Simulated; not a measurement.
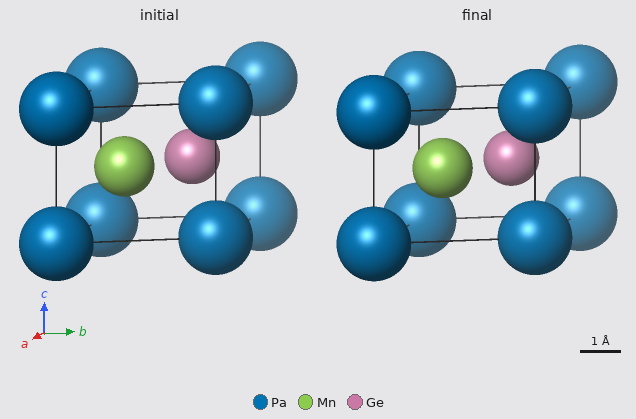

The structure of crystalline PaMnGe (built on the BaPtSb type) before (left) and after (right) a relaxation, at one scale.

The picture is a spheres-only view of the cell of the calculation, seen slightly off an axis.

All numbers below come from an electronic-structure code, DFT LDA, scalar-relativistic, plane waves, PAW.

Input
```yaml
crystal:
  lattice:
    - [4.1777774962, 0.0, 0.0]
    - [-2.0888887481, 3.618061443, 0.0]
    - [0.0, 0.0, 3.4680983509]
  atoms:
    - { symbol: Pa, position: [0.0, 0.0, 0.0], spin: -0.09 }
    - { symbol: Mn, position: [0.6666666667, 0.3333333333, 0.5], spin: 1.8 }
    - { symbol: Ge, position: [0.3333333333, 0.6666666667, 0.5] }
basis:
  ecutwfc: 420
  ecutrho_ratio: 4
kpoints:
  mp_grid: { grid: [8, 8, 10] }
hamiltonian:
  xc: lda
scf:
  occupations: { method: gaussian, width: 0.05 }
  lower_state_search: "off"
output:
  forces: true
  stress: true
  eigenvalues: true
  populations: true
magnetization:
  spin_polarized: true
relax:
  f_tol: 0.01
  max_steps: 40
  cell: { stress_tol: 0.1, fix: [volume] }
checkpoint:
  read: start.run
  write: ck
  compress: false
  write_wavefunctions: false
  write_every: 100000
```

Q: Summarise the run.

A: Over 3 accepted moves (4 points after the start) the energy falls by 3.4 meV per atom. All forces vanish by symmetry, so only the cell relaxes. The pressure goes from −1.80 to −3.08 GPa. The SCF was repeated once at an unchanged geometry on a basis and grid sized afresh for the cell, which shifted the energy by less than 0.05 meV per atom at most. The atoms keep their places relative to the cell (all moves are under 0.005 Å). The drawn cell changes at constant volume: a = b 4.178 → 4.227 Å (+1.2 %), c 3.468 → 3.387 Å (−2.3 %). Among the contacts that change: Pa1–Pa1 3.468 → 3.387 Å, Mn2–Ge3 2.412 → 2.441 Å. The space group stays P-6m2 (No. 187).

The LDA fixed-volume relaxation behind this (3 atoms in its input) needed 68 s on 4 threads (processor not recorded). The program was a development build.
